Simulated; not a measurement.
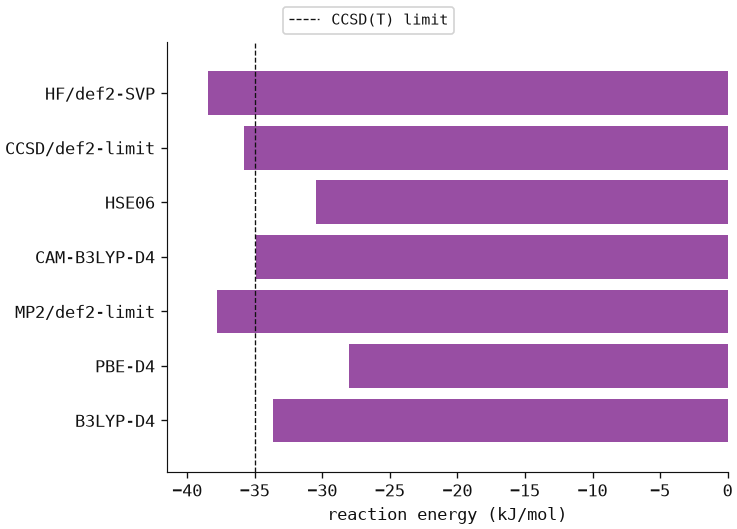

Electronic reaction energy of Si₂PH₇ ([SiH3]P[SiH3]) + GeH₄S ([SH][GeH3]) → GeSiH₆S ([SiH3][S][GeH3]) + SiPH₅ ([SiH3]P) (SMILES in brackets) at several levels (functionals in def2-TZVPP unless a basis is named), isolated molecules at PBE0-D4 triple-zeta geometries, minima by their frequencies, no zero-point or thermal terms. The line is frozen-core CCSD(T) at the basis limit (MP2 extrapolated from triple and quadruple zeta, plus CCSD(T) less MP2 in a smaller set). No dispersion term is added to HSE06. The distance of HF/def2-SVP to the limit includes basis error.

### What do zero-point energy and temperature add?

Zero-point change 1.2 kJ/mol; at 298.15 K and 1 bar the CCSD(T) limit plus thermal terms gives an enthalpy of reaction of −34.0 and a free energy of −35.0 kJ/mol (harmonic PBE0-D4 modes, ideal gas).

### What range do the values span, the line included?

From −38.4 kJ/mol (HF/def2-SVP) to −28.1 kJ/mol (PBE-D4).

Note: no scalar relativity up to krypton; outer-core shells are correlated without core-valence functions, which makes the correlated values less sure.
